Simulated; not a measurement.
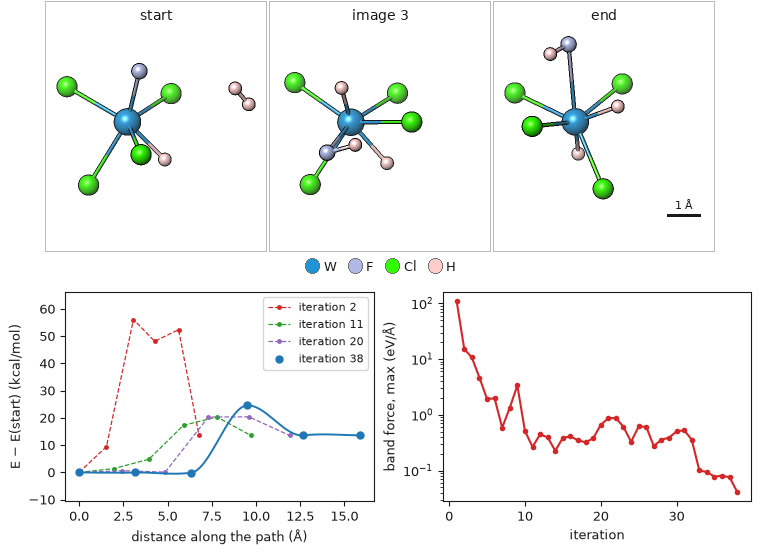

NEB run on WH3Cl4F, made up at the start of WHCl4F and H₂. Images are numbered from 0 (start) to 5 (end). The plot follows the band through its iterations. Style: ball-and-stick. Shown at a tilt.

Method: RKS B3LYP-D4/def2-SVP. Settings: 4 movable images; no climbing image; force threshold 0.05 eV/Å; iteration limit 60; starting path through a guess of the saddle point.

> Did the band converge, and can the barrier be trusted?

The run is converged, with reservations. The band converged in 38 iterations. The largest component of the band force went from 110 to 0.041 eV/Å. No image climbed, so unless symmetry puts the highest image on the saddle point, the true maximum along this path can be higher. The first iteration put the highest image at 328.3 kcal/mol. The highest point, image 3, lies 24.6 kcal/mol above the start and 11.0 kcal/mol above the end; the end is at +13.6 kcal/mol relative to the start. Image 2 lies below both ends, at −0.1 kcal/mol, which points to an intermediate minimum that so few images don't resolve.

Limits of the set-up: the start holds two separate molecules, 3.0 Å apart at their closest, whose relative position is a soft coordinate.

Cost: 3.2 min on 4 threads of AMD EPYC 9R45 96-Core Processor (Zen 5), with other jobs on the host, peak memory 0.45 GiB.
